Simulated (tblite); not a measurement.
# Geometry relaxation, with input and output: C8H20P (charge +1) (part 1 of 2)

C8H20P, charge +1, SMILES CC[P+](C)(CC)C(C)C, computed with GFN2-xTB geometry optimisation, gas phase (tblite 0.8.0).

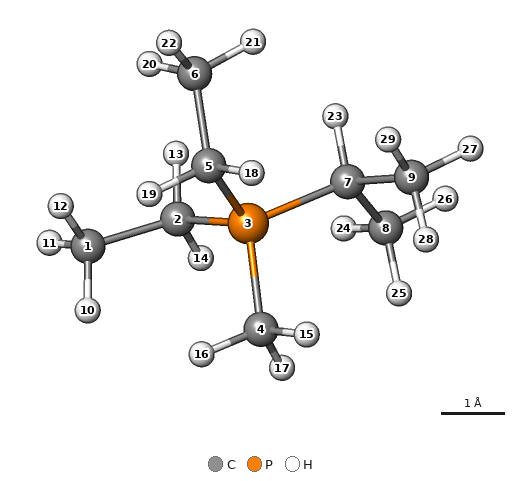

*The structure as given in the input (ball-and-stick view, seen at a tilt; atoms are numbered from 1 in the order of the input).*

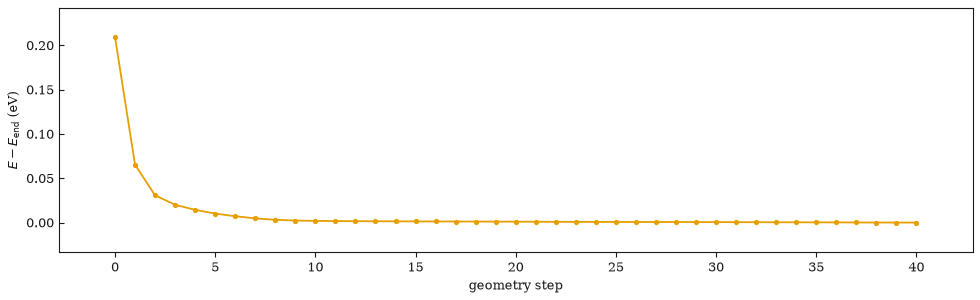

*Progress of the relaxation, step by step (steps are counted from 0).*

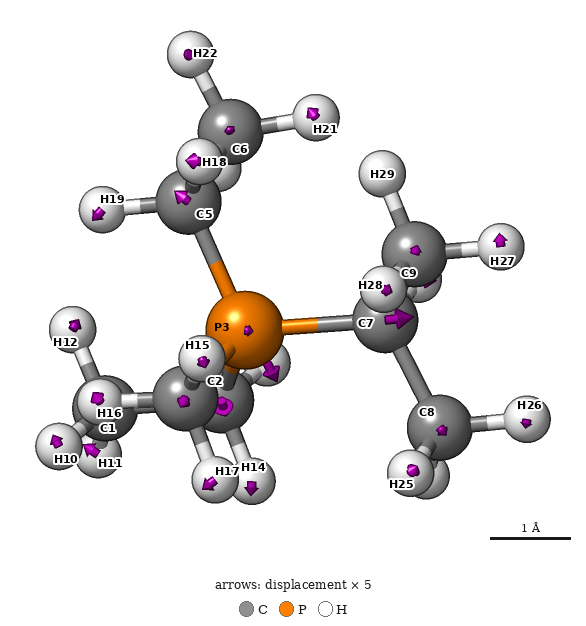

*The starting structure with the displacements as pink arrows, magnified 5 times (ball-and-stick view, seen at a tilt). The two geometries are laid on each other by the best rigid fit.*

After 40 geometry steps the energy has fallen by 0.209 eV. Largest force component: 1.6 eV/Å at the start, 0.007 eV/Å at the end. The atom that moves furthest after the best rigid fit is C7 (0.076 Å). By element the largest moves are C 0.076 Å, H 0.060 Å, P 0.023 Å. Among the contacts that change: C2–P3 1.756 → 1.827 Å, P3–C5 1.773 → 1.825 Å, P3–C7 1.795 → 1.844 Å, P3–C4 1.775 → 1.811 Å. Among the angles that change: P3–C7–C9 113.7° → 110.5°, C1–C2–P3 115.8° → 112.7°, P3–C7–C8 113.0° → 110.5°. (Atoms are counted from 1 in the order of the input.)

These pictures come from the run below.

### Input
```
{"job": {"kind": "relax", "xc": "GFN2-xTB", "basis": "xTB"}, "charge": 1, "multiplicity": 1}
C      2.613900    -1.319000     0.243200
C      1.133700    -1.248400     0.613200
P      0.175900    -0.080000    -0.282200
C      0.129400    -0.541600    -1.995900
C      0.903000     1.532700    -0.162300
C      1.012700     2.093300     1.231800
C     -1.495100    -0.044700     0.372300
C     -2.187900    -1.400100     0.310600
C     -2.381600     1.005300    -0.273500
H      2.720000    -1.559700    -0.811400
H      3.117400    -2.083600     0.830400
H      3.094900    -0.360500     0.428000
H      1.055000    -1.025900     1.702000
H      0.711200    -2.250500     0.480400
H     -0.497700     0.139700    -2.570900
H      1.131600    -0.527300    -2.408100
H     -0.263400    -1.558200    -2.105800
H      0.327500     2.230000    -0.783800
H      1.904000     1.500300    -0.608700
H      1.622900     1.437600     1.875600
H      0.028000     2.201800     1.699900
H      1.490000     3.082900     1.218700
H     -1.398600     0.219400     1.450500
H     -1.621900    -2.175000     0.833600
H     -2.309900    -1.731000    -0.727000
H     -3.196600    -1.363400     0.771900
H     -3.378800     1.028700     0.185400
H     -2.507900     0.818300    -1.341600
H     -1.951500     2.007100    -0.165300
```

The first line tells a small driver script what to run in tblite; the rest is the geometry in Å.

Run as:
```bash
OMP_NUM_THREADS=1 python <driver script> task.json out
```

### What the program printed
```
step      E/eV     max force
  0    -801.48743    2.229
  1    -801.63140    0.803
  2    -801.66591    0.266
  3    -801.67656    0.186
  4    -801.68228    0.158
  5    -801.68647    0.124
  6    -801.68950    0.106
  7    -801.69189    0.079
  8    -801.69350    0.100
  9    -801.69433    0.070
 10    -801.69472    0.029
 11    -801.69494    0.027
 12    -801.69509    0.020
 13    -801.69517    0.019
 14    -801.69523    0.017
 15    -801.69530    0.017
 16    -801.69537    0.018
 17    -801.69544    0.022
 18    -801.69550    0.017
 19    -801.69555    0.019
 20    -801.69562    0.016
 21    -801.69570    0.023
 22    -801.69579    0.023
 23    -801.69585    0.012
 24    -801.69588    0.012
 25    -801.69592    0.013
 26    -801.69596    0.016
 27    -801.69600    0.014
 28    -801.69603    0.016
 29    -801.69606    0.013
 30    -801.69611    0.020
 31    -801.69617    0.025
 32    -801.69623    0.021
 33    -801.69630    0.017
 34    -801.69634    0.019
 35    -801.69639    0.020
 36    -801.69645    0.019
 37    -801.69652    0.017
 38    -801.69657    0.014
 39    -801.69660    0.012
 40    -801.69662    0.008
```

### Trajectory as extended XYZ (Å, eV, eV/Å), 17 of the 41 frames kept, from step=0 to step=40
```
29
Properties=species:S:1:pos:R:3:forces:R:3 step=0 energy=-801.48743
C     2.6139   -1.3190    0.2432   -0.0470   0.3180  -0.2260
C     1.1337   -1.2484    0.6132    0.8100  -1.2980   1.6210
P     0.1759   -0.0800   -0.2822   -0.6190   0.2300  -0.4810
C     0.1294   -0.5416   -1.9959   -0.1350  -0.4010  -0.7840
C     0.9030    1.5327   -0.1623    0.5900   1.2240  -0.5860
C     1.0127    2.0933    1.2318    0.1270   0.0700   1.0280
C    -1.4951   -0.0447    0.3723   -1.1710  -0.0040   1.3130
C    -2.1879   -1.4001    0.3106   -0.3040  -0.6270  -0.0820
C    -2.3816    1.0053   -0.2735   -0.0300   0.6590  -0.3350
H     2.7200   -1.5597   -0.8114    0.1430  -0.0720  -0.0090
H     3.1174   -2.0836    0.8304   -0.0600   0.0740  -0.0500
H     3.0949   -0.3605    0.4280    0.1230  -0.0780   0.0210
H     1.0550   -1.0259    1.7020   -0.0790  -0.0240  -0.4640
H     0.7112   -2.2505    0.4804   -0.1480   0.0510  -0.0570
H    -0.4977    0.1397   -2.5709    0.0310   0.0170   0.0260
H     1.1316   -0.5273   -2.4081    0.1870   0.0580  -0.1250
H    -0.2634   -1.5582   -2.1058    0.0210   0.1260   0.0460
H     0.3275    2.2300   -0.7838   -0.0580  -0.1090  -0.0590
H     1.9040    1.5003   -0.6087    0.0010  -0.1410  -0.0770
H     1.6229    1.4376    1.8756   -0.2250   0.3050  -0.2110
H     0.0280    2.2018    1.6999    0.2290   0.0250  -0.0790
H     1.4900    3.0829    1.2187   -0.1760  -0.3580  -0.0330
H    -1.3986    0.2194    1.4505    0.0760  -0.0760  -0.3340
H    -1.6219   -2.1750    0.8336   -0.0800   0.1180   0.0130
H    -2.3099   -1.7310   -0.7270   -0.0780   0.1160   0.2010
H    -3.1966   -1.3634    0.7719    0.6800   0.1090  -0.2930
H    -3.3788    1.0287    0.1854    0.3870  -0.1250  -0.1060
H    -2.5079    0.8183   -1.3416   -0.0700  -0.0500   0.1140
H    -1.9515    2.0071   -0.1653   -0.1240  -0.1380   0.0100
29
Properties=species:S:1:pos:R:3:forces:R:3 step=2 energy=-801.66591
C     2.6146   -1.3138    0.2399    0.0680   0.0060  -0.0200
C     1.1514   -1.2763    0.6456   -0.0280  -0.0830  -0.0390
P     0.1630   -0.0772   -0.2882   -0.0330  -0.0170   0.0990
C     0.1274   -0.5512   -2.0177    0.0490  -0.0220  -0.1120
C     0.9171    1.5628   -0.1710    0.0440   0.1200   0.0140
C     1.0151    2.0959    1.2511   -0.0160   0.0240  -0.0500
C    -1.5288   -0.0457    0.3992   -0.2230  -0.0200   0.0160
C    -2.1938   -1.4144    0.3097    0.0440  -0.0500  -0.0120
C    -2.3832    1.0187   -0.2794   -0.0100   0.0190  -0.0090
H     2.7240   -1.5620   -0.8124    0.0580  -0.0320  -0.0080
H     3.1161   -2.0797    0.8272    0.0770   0.0490  -0.0610
H     3.0994   -0.3613    0.4288    0.0970   0.0170   0.0190
H     1.0527   -1.0259    1.6976   -0.0310  -0.0060   0.2640
H     0.7056   -2.2538    0.4793   -0.1070  -0.2020   0.0310
H    -0.4978    0.1410   -2.5722   -0.0430   0.0470  -0.1250
H     1.1374   -0.5256   -2.4127    0.1090   0.0220  -0.1340
H    -0.2643   -1.5583   -2.1057   -0.0700  -0.1540  -0.0780
H     0.3237    2.2315   -0.7887   -0.0810   0.1750  -0.1540
H     1.9085    1.4966   -0.6133    0.1800  -0.0200  -0.1320
H     1.6191    1.4436    1.8729    0.0420  -0.0060   0.0840
H     0.0324    2.2029    1.6994   -0.0280   0.0360   0.0670
H     1.4857    3.0743    1.2195    0.0060   0.0300   0.1080
H    -1.3970    0.2188    1.4488   -0.0470   0.0350   0.2520
H    -1.6235   -2.1734    0.8351    0.0240  -0.0700   0.0850
H    -2.3127   -1.7281   -0.7236   -0.0680   0.0180  -0.0490
H    -3.1800   -1.3612    0.7644    0.0030  -0.0360  -0.0220
H    -3.3684    1.0261    0.1818    0.0030   0.0310  -0.0430
H    -2.5100    0.8163   -1.3398   -0.0320  -0.0470  -0.0120
H    -1.9536    2.0074   -0.1647    0.0150   0.1370   0.0210
29
Properties=species:S:1:pos:R:3:forces:R:3 step=5 energy=-801.68647
C     2.6176   -1.3125    0.2388   -0.0390  -0.0100   0.0250
C     1.1498   -1.2860    0.6519   -0.0300   0.0050   0.0280
P     0.1595   -0.0770   -0.2846    0.0330   0.0090  -0.0450
C     0.1295   -0.5549   -2.0276   -0.0070  -0.0050   0.0260
C     0.9220    1.5742   -0.1768   -0.0130  -0.0340  -0.0550
C     1.0152    2.0981    1.2515    0.0150   0.0160  -0.0190
C    -1.5422   -0.0449    0.4084    0.1160   0.0290   0.0310
C    -2.1929   -1.4203    0.3097   -0.0140   0.0250   0.0230
C    -2.3843    1.0236   -0.2801   -0.0060   0.0030   0.0350
H     2.7296   -1.5646   -0.8133    0.0140   0.0080   0.0190
H     3.1245   -2.0760    0.8221    0.0820   0.0010  -0.0150
H     3.1075   -0.3607    0.4302    0.0000  -0.0250  -0.0050
H     1.0506   -1.0298    1.7124    0.0060  -0.0950  -0.0370
H     0.6980   -2.2683    0.4833    0.0260   0.0210   0.0650
H    -0.4990    0.1422   -2.5822    0.0520  -0.0670  -0.0330
H     1.1443   -0.5239   -2.4244   -0.0660  -0.0070  -0.0400
H    -0.2681   -1.5668   -2.1134    0.0350   0.0490  -0.0720
H     0.3206    2.2440   -0.7996    0.0870   0.0150   0.0030
H     1.9190    1.4958   -0.6232   -0.0600   0.0360  -0.0160
H     1.6206    1.4454    1.8779   -0.0240   0.0290  -0.0200
H     0.0317    2.2059    1.7042    0.0320   0.0050  -0.0080
H     1.4860    3.0770    1.2301    0.0070   0.0350   0.0850
H    -1.4038    0.2199    1.4650   -0.1020  -0.0240   0.0100
H    -1.6222   -2.1784    0.8415   -0.0180  -0.0010  -0.0100
H    -2.3183   -1.7265   -0.7270   -0.0010   0.0080   0.0210
H    -3.1793   -1.3659    0.7620   -0.0450  -0.0750   0.0070
H    -3.3695    1.0301    0.1776   -0.0630   0.0670  -0.0240
H    -2.5126    0.8123   -1.3402    0.0110  -0.0070   0.0340
H    -1.9537    2.0162   -0.1634   -0.0250  -0.0140  -0.0130
29
Properties=species:S:1:pos:R:3:forces:R:3 step=8 energy=-801.69350
C     2.6164   -1.3138    0.2412    0.0320  -0.0180   0.0060
C     1.1470   -1.2892    0.6553    0.0710  -0.0110  -0.0090
P     0.1614   -0.0765   -0.2858   -0.0190  -0.0030   0.0270
C     0.1302   -0.5568   -2.0296   -0.0020   0.0030  -0.0120
C     0.9229    1.5764   -0.1827    0.0170   0.0350   0.0560
C     1.0168    2.1014    1.2486    0.0080   0.0170   0.0100
C    -1.5392   -0.0423    0.4146   -0.0980  -0.0190   0.0010
C    -2.1937   -1.4197    0.3123   -0.0180   0.0090   0.0080
C    -2.3856    1.0254   -0.2762   -0.0130  -0.0060   0.0120
H     2.7331   -1.5647   -0.8110   -0.0280   0.0120   0.0130
H     3.1376   -2.0740    0.8179    0.0040  -0.0060   0.0080
H     3.1103   -0.3632    0.4304   -0.0460  -0.0040   0.0040
H     1.0500   -1.0424    1.7169   -0.0010  -0.0260  -0.0160
H     0.6972   -2.2732    0.4927    0.0190   0.0290   0.0070
H    -0.4944    0.1358   -2.5914   -0.0050  -0.0050  -0.0110
H     1.1407   -0.5241   -2.4348   -0.0060  -0.0100   0.0000
H    -0.2661   -1.5666   -2.1258    0.0180  -0.0020  -0.0220
H     0.3289    2.2522   -0.8051    0.0340  -0.0090   0.0020
H     1.9182    1.4997   -0.6305   -0.0110   0.0160  -0.0070
H     1.6189    1.4488    1.8777   -0.0040  -0.0070  -0.0380
H     0.0348    2.2078    1.7049    0.0070  -0.0060  -0.0410
H     1.4869    3.0821    1.2446   -0.0030  -0.0080  -0.0050
H    -1.4185    0.2178    1.4745   -0.0160  -0.0110  -0.0260
H    -1.6240   -2.1806    0.8429   -0.0170   0.0240  -0.0300
H    -2.3206   -1.7243   -0.7254    0.0280   0.0190   0.0370
H    -3.1838   -1.3766    0.7619    0.0190  -0.0100   0.0040
H    -3.3766    1.0398    0.1729    0.0130   0.0190   0.0000
H    -2.5121    0.8096   -1.3358    0.0240  -0.0030   0.0310
H    -1.9566    2.0191   -0.1643   -0.0090  -0.0190  -0.0070
29
Properties=species:S:1:pos:R:3:forces:R:3 step=10 energy=-801.69472
C     2.6177   -1.3151    0.2420    0.0230  -0.0040  -0.0020
C     1.1499   -1.2899    0.6555    0.0050   0.0060  -0.0080
P     0.1609   -0.0765   -0.2848   -0.0150   0.0030   0.0220
C     0.1302   -0.5568   -2.0300   -0.0010   0.0060   0.0020
C     0.9237    1.5779   -0.1812    0.0040  -0.0020   0.0060
C     1.0176    2.1029    1.2484    0.0030   0.0050   0.0050
C    -1.5426   -0.0426    0.4157   -0.0250  -0.0030   0.0000
C    -2.1949   -1.4189    0.3133   -0.0140  -0.0070  -0.0010
C    -2.3866    1.0253   -0.2747   -0.0110   0.0030  -0.0030
H     2.7321   -1.5640   -0.8100   -0.0140  -0.0010  -0.0130
H     3.1404   -2.0742    0.8177    0.0060  -0.0160   0.0160
H     3.1082   -0.3637    0.4307   -0.0160   0.0220   0.0100
H     1.0500   -1.0463    1.7166    0.0090   0.0000   0.0150
H     0.6983   -2.2723    0.4948    0.0080  -0.0090  -0.0170
H    -0.4938    0.1342   -2.5936   -0.0180   0.0140  -0.0090
H     1.1394   -0.5247   -2.4366    0.0200  -0.0010   0.0050
H    -0.2646   -1.5664   -2.1294    0.0060  -0.0190  -0.0060
H     0.3327    2.2531   -0.8057    0.0010   0.0060  -0.0020
H     1.9171    1.5014   -0.6320    0.0170   0.0020   0.0010
H     1.6184    1.4489    1.8755    0.0160  -0.0230  -0.0080
H     0.0356    2.2078    1.7027   -0.0230   0.0000  -0.0180
H     1.4871    3.0829    1.2470    0.0100   0.0140  -0.0120
H    -1.4224    0.2167    1.4747   -0.0060   0.0000   0.0080
H    -1.6252   -2.1797    0.8415    0.0100   0.0000  -0.0010
H    -2.3194   -1.7230   -0.7233    0.0110   0.0060  -0.0150
H    -3.1841   -1.3793    0.7623   -0.0170   0.0000   0.0170
H    -3.3776    1.0429    0.1722   -0.0090   0.0090   0.0130
H    -2.5106    0.8089   -1.3334    0.0090  -0.0100  -0.0080
H    -1.9576    2.0185   -0.1649    0.0100   0.0020   0.0040
29
Properties=species:S:1:pos:R:3:forces:R:3 step=12 energy=-801.69509
C     2.6193   -1.3156    0.2422   -0.0070   0.0050   0.0020
C     1.1511   -1.2901    0.6554   -0.0140   0.0000   0.0070
P     0.1599   -0.0763   -0.2835    0.0010   0.0010  -0.0090
C     0.1300   -0.5565   -2.0302   -0.0020   0.0010   0.0020
C     0.9243    1.5785   -0.1806    0.0000  -0.0090  -0.0170
C     1.0181    2.1035    1.2488    0.0020  -0.0030  -0.0040
C    -1.5452   -0.0429    0.4162    0.0160   0.0050   0.0070
C    -2.1962   -1.4192    0.3136   -0.0080  -0.0060  -0.0010
C    -2.3876    1.0255   -0.2745   -0.0050   0.0040  -0.0020
H     2.7311   -1.5639   -0.8104    0.0010  -0.0010  -0.0040
H     3.1415   -2.0751    0.8186    0.0030  -0.0010   0.0020
H     3.1067   -0.3627    0.4313   -0.0010   0.0090   0.0050
H     1.0506   -1.0475    1.7171    0.0120  -0.0010   0.0040
H     0.6993   -2.2724    0.4944    0.0090  -0.0070  -0.0170
H    -0.4945    0.1344   -2.5946   -0.0020  -0.0010   0.0050
H     1.1401   -0.5249   -2.4366    0.0000   0.0060   0.0150
H    -0.2636   -1.5673   -2.1307    0.0090   0.0040   0.0010
H     0.3339    2.2536   -0.8059   -0.0010   0.0040   0.0020
H     1.9176    1.5020   -0.6322    0.0080  -0.0040   0.0090
H     1.6191    1.4477    1.8742    0.0050  -0.0060  -0.0030
H     0.0346    2.2078    1.7009   -0.0060   0.0020  -0.0090
H     1.4877    3.0839    1.2470    0.0060   0.0030  -0.0050
H    -1.4239    0.2163    1.4750   -0.0100   0.0010   0.0130
H    -1.6250   -2.1793    0.8410    0.0080  -0.0030   0.0030
H    -2.3185   -1.7222   -0.7236   -0.0020   0.0010  -0.0150
H    -3.1851   -1.3801    0.7634   -0.0170  -0.0060   0.0080
H    -3.3784    1.0443    0.1727   -0.0120   0.0090   0.0050
H    -2.5096    0.8081   -1.3332   -0.0010  -0.0060  -0.0080
H    -1.9573    2.0183   -0.1648    0.0090   0.0000   0.0040
29
Properties=species:S:1:pos:R:3:forces:R:3 step=15 energy=-801.69530
C     2.6194   -1.3154    0.2425   -0.0060   0.0060   0.0000
C     1.1508   -1.2903    0.6558    0.0040  -0.0030  -0.0030
P     0.1594   -0.0763   -0.2834   -0.0030  -0.0010   0.0070
C     0.1298   -0.5563   -2.0301    0.0010   0.0000   0.0050
C     0.9249    1.5782   -0.1815    0.0030   0.0020   0.0010
C     1.0185    2.1036    1.2483    0.0000  -0.0040  -0.0100
C    -1.5459   -0.0427    0.4173   -0.0110  -0.0020   0.0030
C    -2.1975   -1.4197    0.3136    0.0040   0.0050   0.0000
C    -2.3885    1.0259   -0.2743    0.0040  -0.0030   0.0040
H     2.7306   -1.5638   -0.8105    0.0040   0.0050   0.0090
H     3.1424   -2.0751    0.8188   -0.0070   0.0140  -0.0070
H     3.1056   -0.3615    0.4322   -0.0010  -0.0050   0.0000
H     1.0521   -1.0485    1.7179    0.0010  -0.0050  -0.0020
H     0.7007   -2.2731    0.4924    0.0030  -0.0010  -0.0070
H    -0.4951    0.1342   -2.5947    0.0010  -0.0020   0.0050
H     1.1404   -0.5242   -2.4350    0.0010   0.0100   0.0110
H    -0.2621   -1.5674   -2.1315    0.0030  -0.0010   0.0030
H     0.3347    2.2543   -0.8060    0.0020  -0.0010  -0.0030
H     1.9188    1.5018   -0.6317    0.0030  -0.0070   0.0020
H     1.6197    1.4468    1.8731   -0.0070   0.0060  -0.0030
H     0.0340    2.2079    1.6987    0.0100   0.0000  -0.0050
H     1.4885    3.0843    1.2465   -0.0010  -0.0130  -0.0040
H    -1.4261    0.2162    1.4767   -0.0050  -0.0010   0.0000
H    -1.6244   -2.1793    0.8408   -0.0060   0.0030  -0.0060
H    -2.3183   -1.7214   -0.7247   -0.0070   0.0040   0.0100
H    -3.1869   -1.3816    0.7644    0.0100  -0.0070  -0.0090
H    -3.3798    1.0463    0.1732    0.0070   0.0050  -0.0070
H    -2.5093    0.8071   -1.3334   -0.0060   0.0020   0.0100
H    -1.9563    2.0181   -0.1644    0.0000  -0.0040  -0.0020
```

The GFN2-xTB geometry optimisation behind this (29 atoms in its input) needed 0.44 s of wall time on one thread of AMD EPYC 7R13, with a peak memory of 0.18 GiB. The host was shared with other jobs, which can slow a run.
